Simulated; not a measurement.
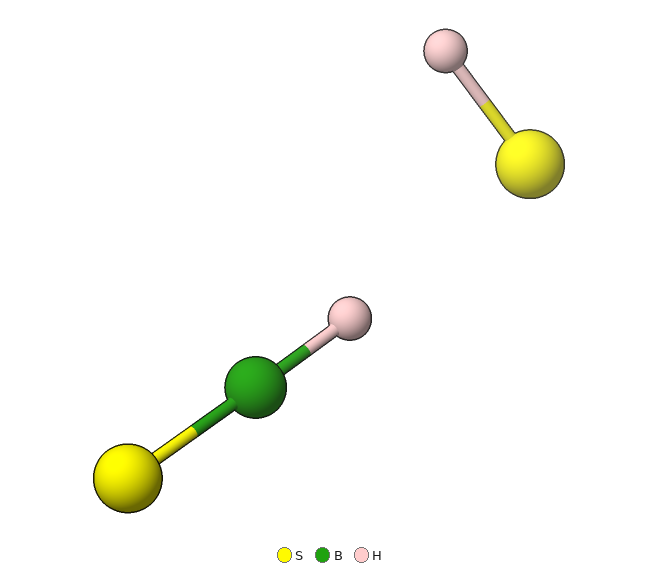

State: charge −1, singlet. The geometry was computed by an optimisation with PBE0-D4/def2-TZVPD. No frequency run is at hand to confirm it as a minimum. Level of theory: RKS PBE0-D4/def2-TZVPPD.

What does the calculation give?

The species is BH₂S₂⁻.
- HOMO energy (Kohn–Sham orbital): −0.71 eV

Cost: the PBE0-D4/def2-TZVPPD run behind this (5 atoms in its input) took 2.5 s (wall time) on 2 threads of Arm Neoverse V2. The host was shared, so the time is rough. The program was a development build.
